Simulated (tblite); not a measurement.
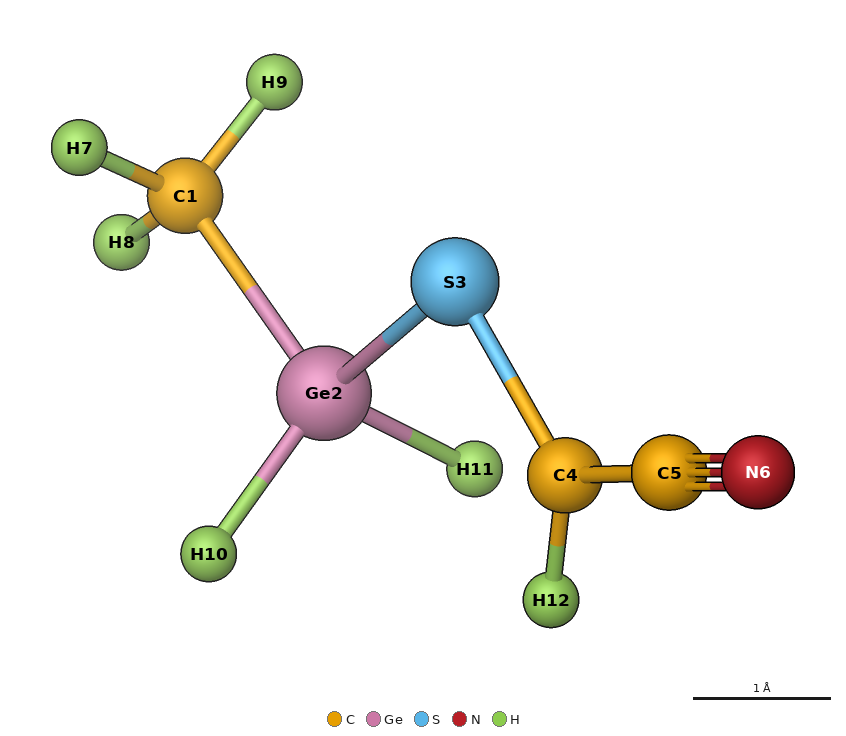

Numbered structure. Charge 0, doublet. Computed geometry: GFN2-xTB optimisation. A GFN2-xTB frequency run at this geometry shows a minimum.

How are the neighbours of atom 3 arranged?

S3 has 2 neighbours (Ge2 at 2.25, C4 at 1.73 Å); the arrangement is bent.

How are the neighbours of atom 4 arranged?

C4 has 3 neighbours (S3 at 1.73, C5 at 1.37, H12 at 1.08 Å); the arrangement is trigonal planar.

Describe the coordination of atom 1.

C1 has 4 neighbours (Ge2 at 1.97, H7 at 1.09, H8 at 1.09, H9 at 1.09 Å); the arrangement is tetrahedral.

How are the neighbours of atom 5 arranged?

C5 has 2 neighbours (C4 at 1.37, N6 at 1.16 Å); the arrangement is linear.

What is the dihedral angle C1–Ge2–S3–C4?

180° in size, that is anti.

The GFN2-xTB harmonic vibrations run behind this (12 atoms in its input) took 0.35 s on one thread of Arm Neoverse V1, with a peak memory of 0.18 GiB. The host was shared with other jobs, which can slow a run.
